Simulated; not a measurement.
# Vibrational spectrum of crystalline NaH

NaH (space group P6₃/mmc, No. 194); a = 3.345 Å and c = 5.886 Å. The phonons were computed with PBE by density-functional perturbation theory on 3 × 3 × 2 wavevectors (a plane-wave cutoff of 420 eV and 9 × 9 × 4 k-points), at the computed lattice constants. The density of states is smoothed a little.

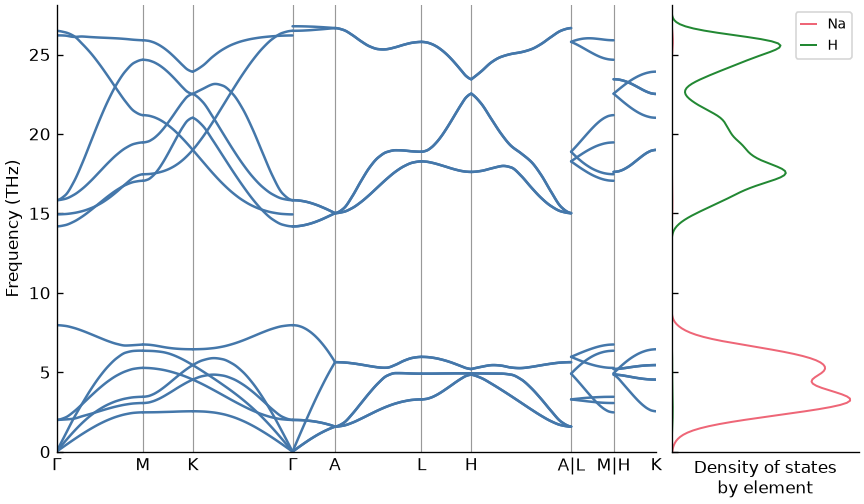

**What is the highest frequency on the path, in THz and in cm⁻¹?** 26.78 THz, which is 893 cm⁻¹.

**Which of the acoustic branches coincide along a line from Γ?** Along Γ–A, for example, the two lowest branches coincide: they are the transverse acoustic pair, which reaches 1.57 THz at A.

**How many atoms does the primitive cell hold, judging by the number of branches?** Four: there are 12 branches, three for each atom.

**What is the widest gap in the spectrum on these lines?** It runs from 7.96 to 14.18 THz, with six branches below it.

Na has most of the kinetic energy under the gap (nearly 100 %), H over it (nearly 100 %).

This is a hypothetical crystal: its structure was drawn up for calculations, not measured.

Measured cost: 51 s on 4 threads of Arm Neoverse V1, shared host (DFPT phonons, PBE, NaH, 4 atoms, k-mesh 9×9×4, cutoff 420 eV, q-mesh 3×3×2).
